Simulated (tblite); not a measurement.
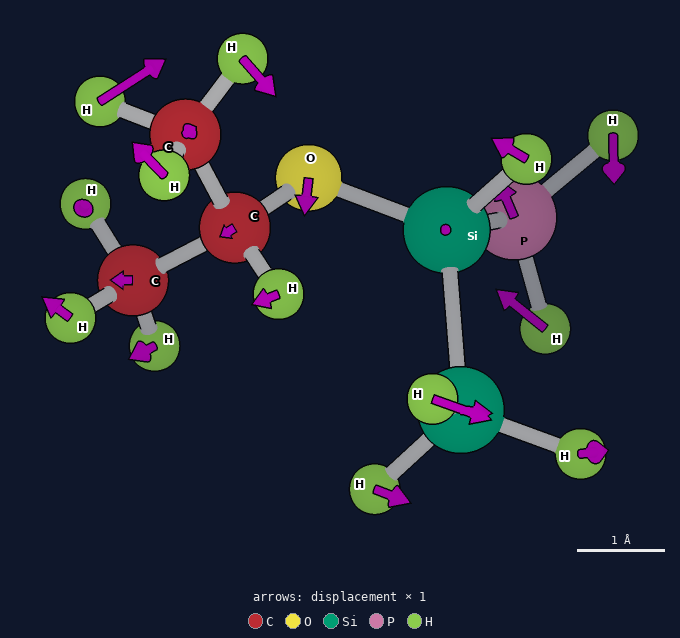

A relaxation of C3H13OPSi2. The starting structure is drawn; purple arrows show the displacements, at their true length. The two geometries are superimposed by the best rigid fit.

Style: ball-and-stick. Shown at a tilt.

Computed with GFN2-xTB geometry optimisation, gas phase (tblite). 

Question: Atoms of which element are displaced furthest, and by how much?

Answer: Hydrogen: up to 1.01 Å, against 0.51 Å for phosphorus.

Question: What happened in the run?

Answer: After 124 geometry steps the energy has fallen by 33.0 kcal/mol. An H atom moves most after the best rigid fit: 1.01 Å. Largest moves by element: H 1.01 Å, P 0.51 Å, O 0.46 Å, Si 0.38 Å, C 0.27 Å. Near-neighbour distances that change, for instance: H–P 1.479 → 1.382 Å, Si–Si 2.241 → 2.329 Å, O–Si 1.698 → 1.620 Å, H–P 1.440 → 1.383 Å. Among the angles between lasting bonds that change: H–P–H 111.2° → 92.3°, Si–P–H 110.5° → 92.9°, Si–P–H 112.7° → 95.9°. Groups turn about C–C by about 30°, C–O by about 30°, O–Si by about 30°.

Timing: the GFN2-xTB geometry optimisation behind this (20 atoms in its input) needed 3.8 s on one thread of AMD EPYC, with a peak memory of 0.18 GiB. The host was shared with other jobs.
